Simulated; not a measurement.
# Into the barrier: Co/BN/Ni

The density of states of Co/BN/Ni, layer by layer along the current (PBE). Dotted lines bound the barrier, the dashed one is the Fermi level; the scale's end colour stands for higher values too. The parts are Co hcp (0001), BN zinc blende (111) and Ni fcc (111). To fit on one net, parts of the stack are strained in the plane by up to 1.6 %. The stack stands between vacuum, so its outermost layers are free surfaces.

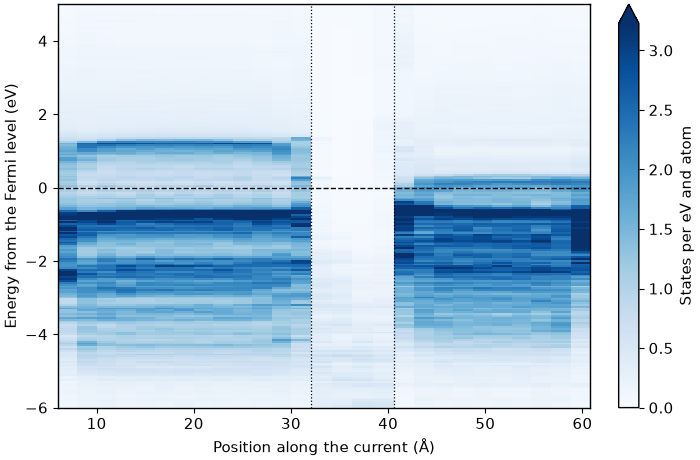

Within 0.15 eV of the Fermi level the layers inside the left electrode have about 0.83 states per eV and atom and those inside the right one about 1.7; the barrier's first layer has 0.087 (B/N), its last one 0.077 (B/N), and those between them about 0.017. States of a metal reach a little way into an insulator beside it; here few of them are left in the middle.

Unless a measurement is named, the values are calculated.

Cost of the run (SCF, transmission and DOS, PBE, spin-polarised, Co13Ni10B4N4, 31 atoms, k-mesh 12×12×1, cutoff 420 eV): 6.7 min of wall time on 4 threads of Intel Xeon 6975P-C (Granite Rapids), shared host.
